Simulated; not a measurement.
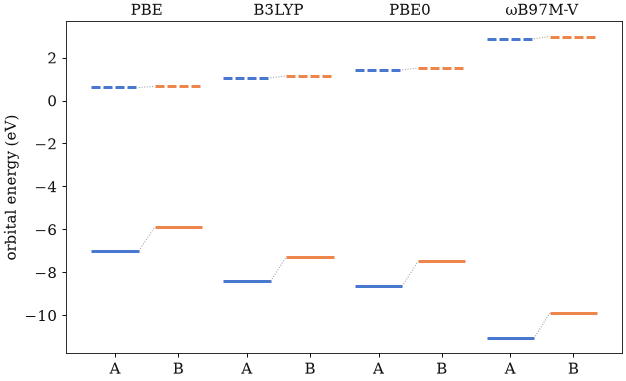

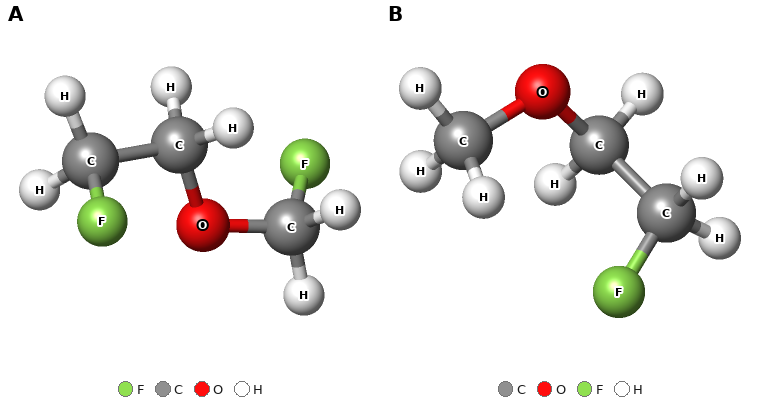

One change: A, C₃H₆F₂O (SMILES FCCOCF), becomes B, C₃H₇FO (SMILES COCCF). F on C is replaced by H. HOMO (solid) and LUMO (dashed) computed in def2-TZVPP at PBE0-D4/def2-TZVP geometries, both minima by their frequencies, gas phase. Empty levels above zero depend strongly on the basis.

What does the change do to HOMO and LUMO?

PBE: the HOMO rises by 1.11 eV, the LUMO rises by 0.05 eV, and the separation goes from 7.61 to 6.55 eV. B3LYP: the HOMO rises by 1.15 eV, the LUMO rises by 0.09 eV, and the separation goes from 9.47 to 8.41 eV. PBE0: the HOMO rises by 1.16 eV, the LUMO rises by 0.08 eV, and the separation goes from 10.07 to 9.00 eV. ωB97M-V: the HOMO rises by 1.17 eV, the LUMO rises by 0.10 eV, and the separation goes from 13.95 to 12.88 eV.

Do the functionals agree on the effect?

They agree on the direction for both levels; the HOMO shift lies between 1.11 and 1.17 eV and the LUMO shift between 0.05 and 0.10 eV, while the separations themselves differ by up to 6.3 eV between functionals.

Caveats: one conformer of each flexible molecule.
